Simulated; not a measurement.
## CH₅O₂Si: molecular dynamics (part 3 of 3)

Continued. System: CH₅O₂Si, multiplicity 2, SMILES C[SiH]([O])O. Method: UKS revPBE-d4/6-31G*. The geometry comes from this level: PBE0-D4/def2-TZVP.

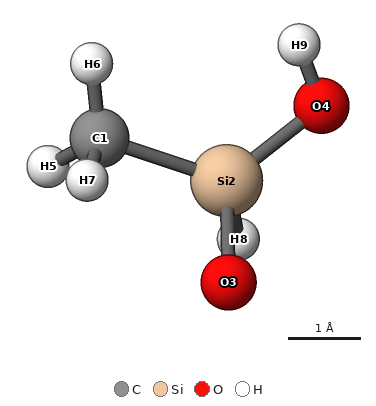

*The geometry at step 42 of the log (ball-and-stick view, seen at a tilt; atoms are numbered from 1 in the order of the input).*

Trajectory as extended XYZ, continued:
```
9
Properties=species:S:1:pos:R:3:forces:R:3 step=32 time_fs=64.0 energy=-13086.61490 temperature=854.2
C     0.3061    1.3327    0.1033   -1.8243  -1.0703  -0.0968
Si   -0.2796   -0.5802    0.1994    1.2958   0.2862   0.4277
O     0.0762   -0.7971    1.8360    0.0633  -0.0513  -0.9323
O     0.3098   -1.6253   -1.0075   -0.4068   0.2674   0.2773
H    -0.6605    1.8926    0.1646    0.4927  -0.1487   0.0693
H     0.7898    1.5508   -0.8299    0.4690   0.0947  -0.8824
H     0.9368    1.5656    0.9330    0.6237   0.2963   0.8538
H    -1.7506   -0.6648    0.1019   -0.3445  -0.1480  -0.3606
H     1.2132   -1.7952   -1.3574   -0.3691   0.4737   0.6441
9
Properties=species:S:1:pos:R:3:forces:R:3 step=33 time_fs=66.0 energy=-13086.54086 temperature=785.7
C     0.2984    1.3416    0.0975   -0.1524  -1.5708   0.6385
Si   -0.2671   -0.5821    0.1928    0.5184   0.4375   0.3978
O     0.0695   -0.7915    1.8569    0.0074  -0.0769  -1.3199
O     0.3024   -1.6394   -1.0147   -1.8534   0.4906   1.1318
H    -0.6019    1.9268    0.1553   -0.8990   0.3963   0.3197
H     0.8013    1.6582   -0.7959    0.7167  -0.1030  -0.8562
H     0.9083    1.5012    0.9937    0.1548   0.2560   0.0004
H    -1.7744   -0.7172    0.1095    0.2793  -0.0728  -0.2124
H     1.1584   -1.7385   -1.4136    1.2281   0.2430  -0.0998
9
Properties=species:S:1:pos:R:3:forces:R:3 step=34 time_fs=68.0 energy=-13086.42759 temperature=663.7
C     0.2902    1.3455    0.0936    1.2277  -0.9143   0.3431
Si   -0.2537   -0.5834    0.1867   -0.1421   0.5993   0.4540
O     0.0628   -0.7861    1.8748   -0.0234  -0.1039  -1.6035
O     0.2906   -1.6524   -1.0193   -0.5570   0.3044   0.6403
H    -0.5774    1.9764    0.1582   -1.0526   0.2675   0.3894
H     0.8404    1.7622   -0.7945    0.0432  -0.8356   0.5010
H     0.8856    1.4463    1.0548   -0.3252   0.3156  -1.0034
H    -1.7875   -0.7726    0.1090    0.6812   0.0288  -0.0769
H     1.1504   -1.6723   -1.4740    0.1482   0.3381   0.3558
9
Properties=species:S:1:pos:R:3:forces:R:3 step=35 time_fs=70.0 energy=-13086.27971 temperature=522.2
C     0.2859    1.3464    0.0909    0.5607   0.3187   0.0943
Si   -0.2405   -0.5838    0.1811   -0.5475   0.7048   0.6000
O     0.0560   -0.7809    1.8889   -0.0221  -0.1215  -1.8054
O     0.2773   -1.6648   -1.0223    0.9231   0.3839  -0.1070
H    -0.5932    2.0365    0.1761    0.0695  -0.7386   0.2114
H     0.8814    1.8348   -0.7739   -0.4156  -1.2922   1.0496
H     0.8502    1.4032    1.0777   -0.2396   0.4584  -1.0512
H    -1.7745   -0.8272    0.1056    0.7246   0.1245   0.0327
H     1.1481   -1.5926   -1.5210   -1.0529   0.1621   0.9756
9
Properties=species:S:1:pos:R:3:forces:R:3 step=36 time_fs=72.0 energy=-13086.25463 temperature=488.0
C     0.2834    1.3484    0.0884   -0.5751   0.5620  -0.0424
Si   -0.2279   -0.5833    0.1764   -0.6809   0.7145   0.7884
O     0.0491   -0.7760    1.8988    0.0094  -0.1316  -1.9382
O     0.2662   -1.6762   -1.0256    0.7816   0.5635   0.1030
H    -0.6065    2.0687    0.2022    0.6119  -1.2643  -0.0329
H     0.9067    1.8581   -0.7128   -0.2851  -1.1151   0.5113
H     0.8054    1.3775    1.0604    0.2930   0.5190  -0.1155
H    -1.7334   -0.8774    0.1034    0.4092   0.1928   0.1217
H     1.1054   -1.5063   -1.5309   -0.5640  -0.0408   0.6046
9
Properties=species:S:1:pos:R:3:forces:R:3 step=38 time_fs=76.0 energy=-13086.13099 temperature=365.6
C     0.2700    1.3543    0.0845   -0.1946  -1.8940   1.3005
Si   -0.2052   -0.5793    0.1705   -0.3672   0.6578   1.3450
O     0.0354   -0.7671    1.9044    0.1267  -0.1363  -1.9750
O     0.2471   -1.6955   -1.0296    0.5684   0.8453   0.5199
H    -0.5782    2.0010    0.2441   -0.9655   0.1813  -0.2475
H     0.9561    1.8084   -0.5834    0.7865   0.1866  -1.4465
H     0.7671    1.3816    1.0531    0.4481   0.2363   0.5581
H    -1.6263   -0.9557    0.1155   -0.7891   0.1891   0.2246
H     1.0071   -1.3318   -1.5197    0.3867  -0.2661  -0.2792
9
Properties=species:S:1:pos:R:3:forces:R:3 step=39 time_fs=78.0 energy=-13086.06993 temperature=306.8
C     0.2603    1.3503    0.0874    2.1122  -1.6658   1.2074
Si   -0.1946   -0.5759    0.1700   -0.5323   0.4413   1.6070
O     0.0289   -0.7630    1.9000    0.1836  -0.1516  -1.8982
O     0.2385   -1.7027   -1.0293    1.7515   1.6080  -0.2264
H    -0.5970    1.9561    0.2516   -1.2822   0.7123  -0.3386
H     1.0214    1.7851   -0.5904   -0.5675  -0.2789  -0.3900
H     0.7798    1.4008    1.0892   -0.1891   0.0802  -0.4669
H    -1.6064   -0.9840    0.1338   -0.8932   0.2374   0.2357
H     0.9882   -1.2522   -1.5325   -0.5830  -0.9830   0.2701
9
Properties=species:S:1:pos:R:3:forces:R:3 step=40 time_fs=80.0 energy=-13086.04990 temperature=290.2
C     0.2573    1.3409    0.0941    1.8170  -0.4182   0.9964
Si   -0.1847   -0.5719    0.1718   -1.1110   0.0367   1.7625
O     0.0227   -0.7593    1.8910    0.2232  -0.2015  -1.7567
O     0.2342   -1.7059   -1.0295    1.5904   1.7276  -0.1010
H    -0.6652    1.9383    0.2461    0.2527  -0.0559  -0.6307
H     1.0655    1.7509   -0.6125   -1.4892  -0.4511   0.3102
H     0.7853    1.4233    1.1077   -0.4877  -0.0038  -0.8383
H    -1.6207   -1.0034    0.1614   -0.4517   0.3866   0.2139
H     0.9467   -1.2099   -1.5350   -0.3438  -1.0203   0.0437
9
Properties=species:S:1:pos:R:3:forces:R:3 step=41 time_fs=82.0 energy=-13086.09614 temperature=347.2
C     0.2602    1.3301    0.1042    0.3700   0.0565   0.4574
Si   -0.1762   -0.5678    0.1760   -1.6752  -0.3594   1.7756
O     0.0171   -0.7561    1.8777    0.2531  -0.2899  -1.5081
O     0.2336   -1.7051   -1.0300    0.3945   1.0684   0.8023
H    -0.7243    1.9182    0.2164    1.3446  -0.5632  -0.6761
H     1.0526    1.6991   -0.6228   -1.3030  -0.1741   0.1636
H     0.7721    1.4458    1.0940   -0.2845   0.0183  -0.2948
H    -1.6526   -1.0081    0.1973    0.0989   0.5157   0.1446
H     0.8917   -1.2065   -1.5359    0.8015  -0.2724  -0.8645
9
Properties=species:S:1:pos:R:3:forces:R:3 step=42 time_fs=84.0 energy=-13086.21854 temperature=481.5
C     0.2643    1.3193    0.1158   -1.1278  -0.5080  -0.1471
Si   -0.1700   -0.5641    0.1827   -1.8800  -0.5981   1.5317
O     0.0120   -0.7535    1.8606    0.2944  -0.4061  -1.0889
O     0.2340   -1.7016   -1.0285    0.1812   0.9879   0.9279
H    -0.7321    1.8763    0.1604    1.1743  -0.3980  -0.4472
H     0.9895    1.6402   -0.6269   -0.1634   0.3572  -0.7288
H     0.7479    1.4692    1.0689    0.2692   0.1821   0.7882
H    -1.6809   -0.9930    0.2391    0.4336   0.5327   0.0357
H     0.8670   -1.2135   -1.5699    0.8184  -0.1496  -0.8716
9
Properties=species:S:1:pos:R:3:forces:R:3 step=43 time_fs=86.0 energy=-13086.32520 temperature=604.9
C     0.2648    1.3069    0.1270   -0.6027  -1.2484  -0.2047
Si   -0.1663   -0.5613    0.1916   -1.7502  -0.6713   0.9762
O     0.0076   -0.7519    1.8408    0.3655  -0.5510  -0.4453
O     0.2349   -1.6957   -1.0248    1.0816   1.6089  -0.0794
H    -0.6948    1.8187    0.0868   -0.2925   0.3687  -0.1292
H     0.9196    1.5945   -0.6590    0.6828   0.5558  -1.1496
H     0.7338    1.4998    1.0739    0.3791   0.2786   0.7809
H    -1.6926   -0.9572    0.2826    0.4958   0.4439  -0.0882
H     0.8735   -1.2262   -1.6376   -0.3593  -0.7851   0.3392
9
Properties=species:S:1:pos:R:3:forces:R:3 step=44 time_fs=88.0 energy=-13086.34996 temperature=644.6
C     0.2633    1.2903    0.1376    1.4251  -0.8371  -0.6767
Si   -0.1650   -0.5593    0.2019   -1.4350  -0.6449   0.1411
O     0.0041   -0.7517    1.8197    0.4731  -0.7312   0.4309
O     0.2383   -1.6859   -1.0212    1.0884   1.5048  -0.3331
H    -0.6684    1.7749    0.0077   -1.4305   0.8939   0.1120
H     0.8754    1.5699   -0.7356    0.2827   0.1183   0.1606
H     0.7342    1.5413    1.1090   -0.0874   0.1114  -0.4412
H    -1.6852   -0.9041    0.3231    0.3118   0.2874  -0.2022
H     0.8663   -1.2693   -1.6929   -0.6281  -0.7027   0.8087
9
Properties=species:S:1:pos:R:3:forces:R:3 step=45 time_fs=90.0 energy=-13086.28655 temperature=579.6
C     0.2665    1.2709    0.1462    0.7143   0.7138  -1.7393
Si   -0.1657   -0.5583    0.2125   -1.0066  -0.5595  -0.9043
O     0.0016   -0.7532    1.7995    0.6077  -0.9337   1.4600
O     0.2445   -1.6724   -1.0185   -0.0081   0.7573   0.7218
H    -0.6969    1.7651   -0.0678   -0.1435   0.1636   0.6130
H     0.8417    1.5496   -0.8066    0.0226  -0.2035   1.3018
H     0.7313    1.5874    1.1274   -0.3484  -0.0733  -1.1335
H    -1.6657   -0.8395    0.3561   -0.0728   0.0959  -0.2893
H     0.8349   -1.3397   -1.7175    0.2348   0.0396  -0.0300
9
Properties=species:S:1:pos:R:3:forces:R:3 step=46 time_fs=92.0 energy=-13086.13658 temperature=445.9
C     0.2719    1.2536    0.1492   -0.7239   1.5870  -2.5993
Si   -0.1678   -0.5579    0.2219   -0.5871  -0.4149  -1.9214
O     0.0006   -0.7569    1.7827    0.7403  -1.1230   2.4498
O     0.2506   -1.6568   -1.0139   -0.7606   0.3026   1.5301
H    -0.7311    1.7614   -0.1204    0.9540  -0.4564   1.0275
H     0.8086    1.5212   -0.8282    0.2603  -0.1937   1.3334
H     0.7149    1.6311    1.1023   -0.1706  -0.0692  -0.8022
H    -1.6488   -0.7706    0.3783   -0.4933  -0.0794  -0.3489
H     0.8122   -1.4092   -1.7435    0.7809   0.4470  -0.6690
9
Properties=species:S:1:pos:R:3:forces:R:3 step=47 time_fs=94.0 energy=-13086.10298 temperature=403.0
C     0.2751    1.2413    0.1438   -1.6929   1.2890  -2.4398
Si   -0.1707   -0.5582    0.2287   -0.4278  -0.2271  -2.5334
O     0.0014   -0.7635    1.7716    0.8238  -1.2512   3.1335
O     0.2550   -1.6405   -1.0056    0.1179   0.3919   0.1380
H    -0.7288    1.7402   -0.1339    0.8649  -0.4521   0.9713
H     0.7852    1.4852   -0.7987    0.9147   0.0915   0.1658
H     0.6918    1.6726    1.0462    0.2819   0.1394   0.2059
H    -1.6509   -0.7042    0.3872   -0.6370  -0.1835  -0.3978
H     0.8194   -1.4622   -1.7954   -0.2455   0.2021   0.7565
9
Properties=species:S:1:pos:R:3:forces:R:3 step=48 time_fs=96.0 energy=-13086.09287 temperature=407.6
C     0.2729    1.2330    0.1305   -1.1769   0.6031  -0.9953
Si   -0.1742   -0.5588    0.2321   -0.6554  -0.1142  -2.5365
O     0.0043   -0.7731    1.7680    0.8287  -1.2798   3.2861
O     0.2597   -1.6230   -0.9969    0.3874   0.1521  -0.4700
H    -0.6933    1.7014   -0.1102   -0.3668   0.1689   0.3927
H     0.7968    1.4524   -0.7625    1.4463   0.3670  -1.1818
H     0.6793    1.7197    0.9975    0.4676   0.0681   0.6634
H    -1.6775   -0.6443    0.3810   -0.3526  -0.2233  -0.4442
H     0.8172   -1.5078   -1.8187   -0.5783   0.2581   1.2856
9
Properties=species:S:1:pos:R:3:forces:R:3 step=49 time_fs=98.0 energy=-13086.15758 temperature=474.3
C     0.2668    1.2266    0.1139    1.3780   0.7561  -0.4928
Si   -0.1786   -0.5595    0.2321   -1.0711  -0.1057  -1.9880
O     0.0091   -0.7859    1.7724    0.7629  -1.1914   2.8703
O     0.2654   -1.6050   -0.9892   -0.4894  -0.2048   0.7224
H    -0.6716    1.6688   -0.0712   -1.7058   0.9211  -0.3330
H     0.8641    1.4334   -0.7715    0.4861   0.1583  -0.4108
H     0.6847    1.7699    0.9739    0.1920  -0.5225   0.1496
H    -1.7179   -0.5924    0.3576    0.1329  -0.2534  -0.4619
H     0.7927   -1.5439   -1.7928    0.3144   0.4423  -0.0557
9
Properties=species:S:1:pos:R:3:forces:R:3 step=50 time_fs=100.0 energy=-13086.18245 temperature=517.1
C     0.2651    1.2226    0.0956    1.6689   1.8639  -0.8883
Si   -0.1846   -0.5604    0.2293   -1.4435   0.0040  -1.0513
O     0.0158   -0.8017    1.7838    0.6486  -1.0000   2.0565
O     0.2699   -1.5874   -0.9798   -1.0694  -0.4829   1.5108
H    -0.7152    1.6712   -0.0446   -0.3879   0.4683  -0.5012
H     0.9507    1.4204   -0.7963   -0.8520  -0.0550   0.6613
H     0.6976    1.8005    0.9558   -0.0758  -0.9399  -0.2472
H    -1.7536   -0.5498    0.3162    0.5203  -0.3088  -0.4171
H     0.7801   -1.5633   -1.7688    0.9907   0.4504  -1.1235
```

The run was set up as follows.

Input:
```yaml
crystal:
  periodic: [false, false, false]
  atoms:
    - {symbol: C, position_ang: [0.244356, 1.230468, -0.090278]}
    - {symbol: Si, position_ang: [-0.272069, -0.516141, 0.245179]}
    - {symbol: O, position_ang: [0.027694, -0.967482, 1.805052]}
    - {symbol: O, position_ang: [0.447190, -1.433417, -0.906313]}
    - {symbol: H, position_ang: [-0.251138, 1.915089, 0.599469]}
    - {symbol: H, position_ang: [-0.014581, 1.504557, -1.115110]}
    - {symbol: H, position_ang: [1.325009, 1.334108, 0.027468]}
    - {symbol: H, position_ang: [-1.754218, -0.729272, 0.277110]}
    - {symbol: H, position_ang: [0.336356, -2.384209, -0.859574]}
basis:
  gaussian: {orbitals: "6-31G*"}
magnetization: {spin_polarized: true, initial_magnetization: 1}
hamiltonian: {xc: {name: revPBE}, dispersion: d4}
md: {timestep: 2 fs, n_steps: 50, ensemble: nvt_nose_hoover, temperature: 1000, initial_velocities: maxwell_boltzmann, seed: 983}
```

Launched with:
```bash
dft run in.yaml --threads 4 --pin off --events-out ev --progress --plain --max-ram 10444MiB
```

Summary:

| quantity | value |
| --- | --- |
| outcome | finished |
| mean temperature over the second half | 576 K |
| trajectory | 50 steps, 100 fs |
| ensemble | nvt_nose_hoover |
| temperature in the input | 1000 K |
| time step | 2 fs |
| potential energy (last step) | −13086.1825 eV |
| mean-field energy (last step) | −13085.6924 eV |
| dispersion energy (last step) | −0.4901 eV |
| ⟨S²⟩ (last step) | 0.754 |
| SCF solution under orbital rotations (last step) | stable |
| largest force (length of the vector) (last step) | 2.655 eV/Å |
| dipole moment (last step) | 3.75 D |
| hardware | 4 threads of AMD EPYC, 23 GiB of memory available, shared host |
| wall time | 47 s (CPU time 2.9 min) |
| peak memory | 0.22 GiB |

Remarks:

So short a trajectory is not equilibrated. The mean temperature stays far from the 1000 K of the thermostat over the second half: the run isn't equilibrated.
